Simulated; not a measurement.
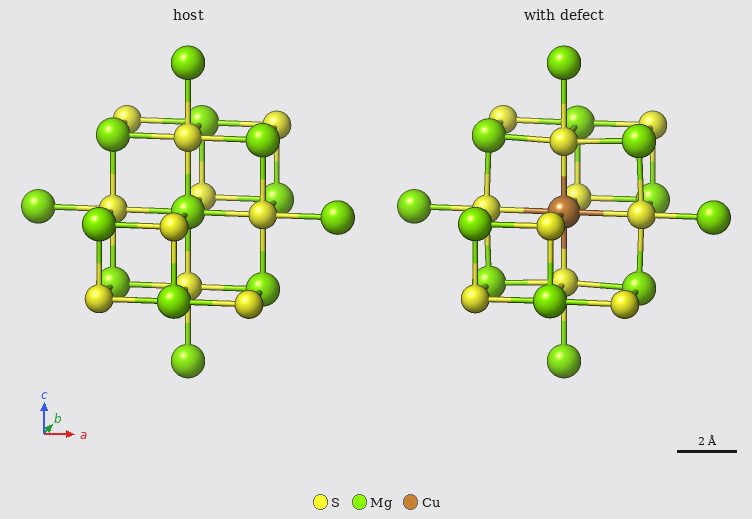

Left: perfect MgS. Right: the same region with one point defect, after relaxing the atoms in a supercell of 64 sites. A ball-and-stick model of the atoms within 5.4 Å of one point, in a slice 5.0 Å thick across the line of sight, seen slightly off an axis.

All numbers below come from DFT, HSE06, PAW, plane waves. Set-up: plane-wave cutoff 420 eV; k-point mesh 1 × 1 × 1; mesh shifted by (0.25, 0.25, 0.25); collinear spin. Fermi-Dirac smearing of 0.01 eV. The axes drawn are those of the host's conventional cell.

> Which defect is it?

A magnesium atom is replaced by copper.

The charge state of the cell is 0.

> What does the relaxation do around it?

In the host the Mg atom has 6 S at 2.59 Å; the Cu atom ends with 6 S at 2.45 to 2.69 Å. Of the host's atoms, a sulfur atom moves furthest from its site, by 0.14 Å.

The HSE06 relaxation behind this (64 atoms in its input) took 68 s on one NVIDIA GB300 GPU, with 8 threads of Arm Neoverse V2. The machine was shared with other jobs. The program was a development build.
